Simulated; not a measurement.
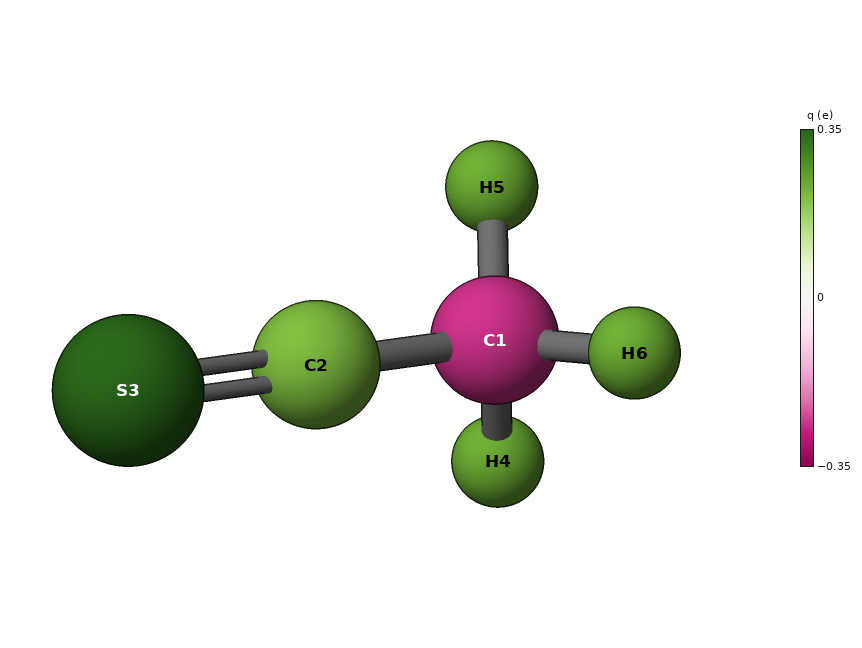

Atoms are coloured by their Mulliken charges. Charge +1, singlet. The geometry was computed by an optimisation with PBE0-D4/def2-TZVP. No frequency run is at hand to confirm it as a minimum. Level of theory: RKS PBE0-D4/def2-TZVP.

Give the Mulliken charges atom by atom.

```tsv
atom	value (e)
C1	−0.26
C2	0.21
S3	0.34
H4	0.24
H5	0.24
H6	0.24
```

Mulliken values depend strongly on the basis set and can even reverse the polarity of a bond.

Cost: the PBE0-D4/def2-TZVP relaxation behind this (6 atoms in its input) took 11 s of wall time on 2 threads of Intel Xeon Platinum 8259CL. The host was shared, so the time is rough. The program was a development build.
